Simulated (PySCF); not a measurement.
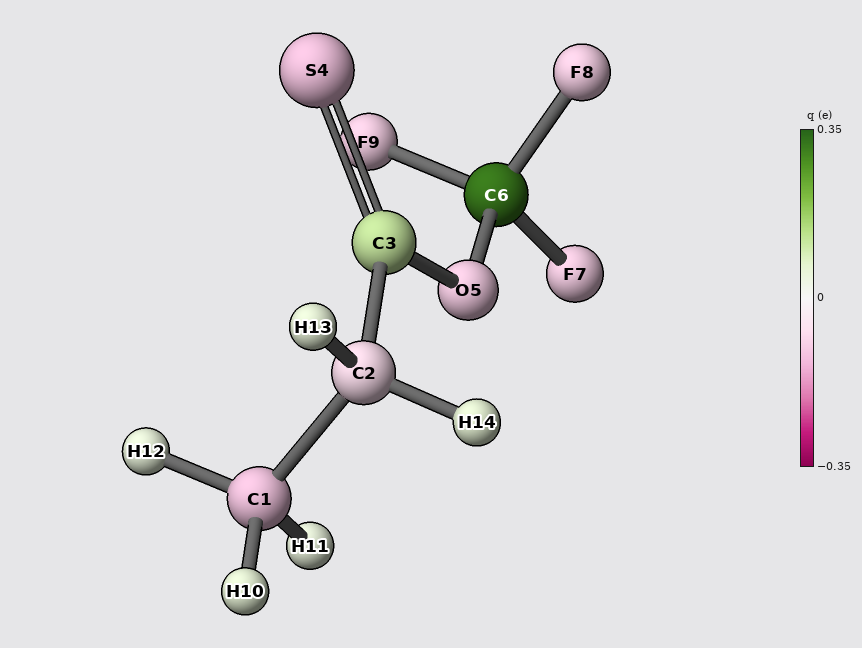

Atoms are coloured by their Hirshfeld charges. Computed geometry: GFN2-xTB optimisation. No frequency run is at hand to confirm it as a minimum. Properties computed with PBE0/pcSseg-1, gas phase (PySCF 2.14.0).

**Which atom carries the highest charge (most positive or least negative)?**

C6 (0.31 e).

**And the lowest?**

C1, S4 (−0.11 e).

List the Hirshfeld charges.

```tsv
atom	value (e)
C1	−0.11
C2	−0.07
C3	0.11
S4	−0.11
O5	−0.10
C6	0.31
F7	−0.09
F8	−0.09
F9	−0.09
H10	0.05
H11	0.04
H12	0.04
H13	0.05
H14	0.05
```

The PBE0/pcSseg-1 NMR shielding run behind this (14 atoms in its input) took 26 s on one thread of Arm Neoverse V1, with a peak memory of 0.83 GiB. The host was shared, so the time is rough.
